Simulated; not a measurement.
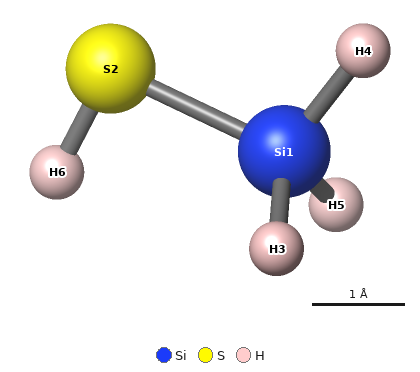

**Figure 1.** The structure as given in the input (ball-and-stick view, seen at a tilt; atoms are numbered from 1 in the order of the input). Bond lengths as drawn: H–S 1.34 Å, H–Si 1.48 Å and S–Si 2.14 Å.

SiH4S: single-point calculation

- system: SiH4S
- method: wB97X-V/def2-SVP, RKS

Input file
```yaml
basis:
  gaussian:
    orbitals: def2-SVP
    ghost_atoms: [{symbol: O, position_ang: [1.005900, 5.240180, 2.989420]}, {symbol: H, position_ang: [0.465290, 5.750360, 3.602520]}]
crystal:
  periodic: [false, false, false]
  atoms:
    - {symbol: Si, position_ang: [-0.176830, -0.252720, -0.428320]}
    - {symbol: S, position_ang: [0.900270, -0.001920, 1.400480]}
    - {symbol: H, position_ang: [-1.636830, -0.063620, -0.233920]}
    - {symbol: H, position_ang: [0.101570, -1.647620, -0.844820]}
    - {symbol: H, position_ang: [0.292770, 0.691880, -1.473420]}
    - {symbol: H, position_ang: [0.519070, 1.273980, 1.579980]}
hamiltonian:
  xc: {name: wB97X-V}
```

Launched with:
```bash
dft run molecule.yaml --threads 1 --pin off --max-ram 2610MiB --events-out events.jsonl --progress --plain --runs-dir runs
```

Output
```
Functional definition: wB97X-V
  name "wB97X-V"
  parameter omega = 0.3/bohr
  parameter cx = 0.167
  parameter cx1 = 0.603
  parameter cx2 = 1.194
  parameter css0 = 0.556
  parameter css1 = -0.257
  parameter cos0 = 1.219
  parameter cos1 = -1.850
  parameter b = 6.0
  parameter c = 0.01
  exchange = spin_sum(e_x_unif_sr(omega)*poly(b97_u_x, 1 - cx, cx1, cx2)) + cx*exact_x_sr(omega) + exact_x_lr(omega)
  correlation = spin_sum(e_c_pw_same_spin*poly(b97_u_same, css0, css1))
      + integral(e_c_pw_opposite_spin*poly(b97_u_opposite, cos0, cos1)) + vv10(b, c)
779 factors; their error is unknown
243 factors; integrals over basis functions are off by at most 3.8e-5 eV
mean field evaluation 1: about -18769.2890 eV, gradient 1.1e1 eV
mean field evaluation 2: about -18769.6456 eV, gradient 5.1e0 eV
mean field evaluation 4: about -18769.7221 eV, gradient 1.4e-1 eV
mean field evaluation 8: about -18769.7776 eV, gradient 1.7e-2 eV
mean field -18769.77758181 eV, -689.7766035192 hartree, gradient 3.3e-5 eV, S^2 0.000000; 0 other end points of the search recorded, 0 dependent functions left out
reference -18769.77758038 eV, -689.7766034666 hartree; 17, 17 occupied and 58, 58 virtual orbitals, 779 factors
Total energy: -18769.77758038 eV, -689.7766034666 hartree
```

Summary

| quantity | value |
| --- | --- |
| outcome | converged |
| total energy | −689.776603 hartree |
| basis functions | 75 |
| SCF solution under orbital rotations | stable |
| hardware | 1 thread of Intel Xeon @ 2.50GHz (Skylake/Cascade Lake), 189 GiB of memory available, shared host |
| wall time | 10 s |
| peak memory | 0.18 GiB |
